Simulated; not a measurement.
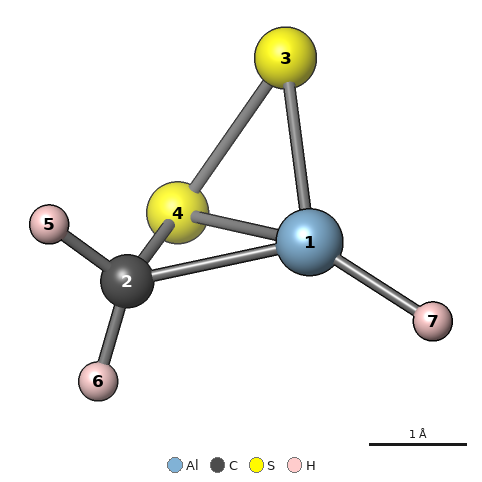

Orthographic view. Atoms fade into the background with distance from the viewer. Computed geometry: PBE0-D4/def2-TZVP optimisation. No frequency run is at hand to confirm it as a minimum.

Give the geometry as a Z-matrix, atoms in numerical order, with these reference atoms: 2 to 1; 3 to 1, 2; 4 to 2, 1, 3; 5 to 2, 4, 3; 6 to 2, 5, 4; 7 to 1, 2, 5.

```
Al 
C    1   1.950
S    1   2.207   2    89.8
S    2   1.850   1    77.4   3    41.4
H    2   1.088   4   110.5   3    77.4
H    2   1.092   5   111.6   4  -120.1
H    1   1.574   2   135.8   5   131.3
```

Run time: the PBE0-D4/def2-TZVP run behind this (7 atoms in its input) took 12 s of wall time on 2 threads of AMD EPYC 9R45. The host was shared, so the time is rough. The program was a development build.
